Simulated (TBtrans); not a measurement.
# Alkanedithiol-3 between adatoms on two Au(111) faces, 3 x 3 cell: one junction, two ways to compute it

The conductance of alkanedithiol-3 between adatoms on two Au(111) faces, 3 x 3 cell, counted for one cell of the surface net, at zero bias, for electrons of each energy, on one geometry (PBE, SIESTA), by DZP basis; SZP basis. SZ, SZP and DZP are atomic-orbital bases of growing size. The atoms stand where they were built, without relaxation. Spin–orbit coupling is left out. Both spins are treated alike.

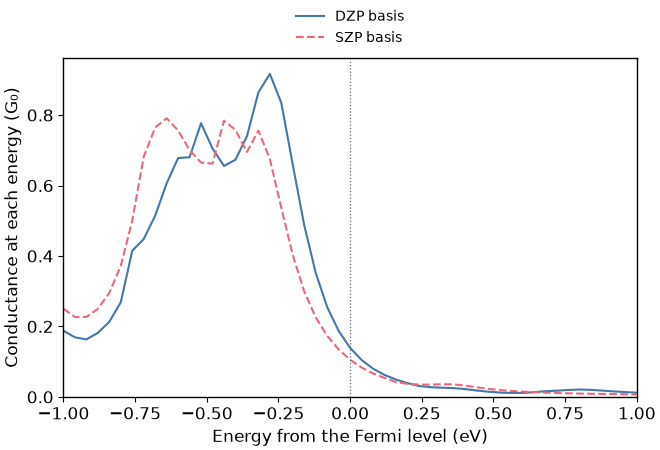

```
      run  conductance at the Fermi level (G₀ = 2e²/h)
DZP basis                                        0.139
SZP basis                                        0.105
```

At the Fermi level the largest conductance, 0.139 G₀ (DZP basis), is 1.3 times the smallest, 0.105 G₀ (SZP basis). The largest difference from the first one anywhere in the window is 0.30 G₀. Peaks and dips narrower than the step between energies can be missed or misdrawn.

Measured cost of this study's runs, whether or not they are used above (TBtrans, transmission, PBE, H6Au74C3S2, 85 atoms, k-mesh 4×4×2, transverse mesh 4×4), all on 8 MPI ranks of Arm Neoverse V1, shared host:

| basis | wall time |
| --- | --- |
| DZP | 16 min |
| SZP | 5.3 min |

Each time is that of one step. Some steps read the files of earlier runs, which need not all be listed here.
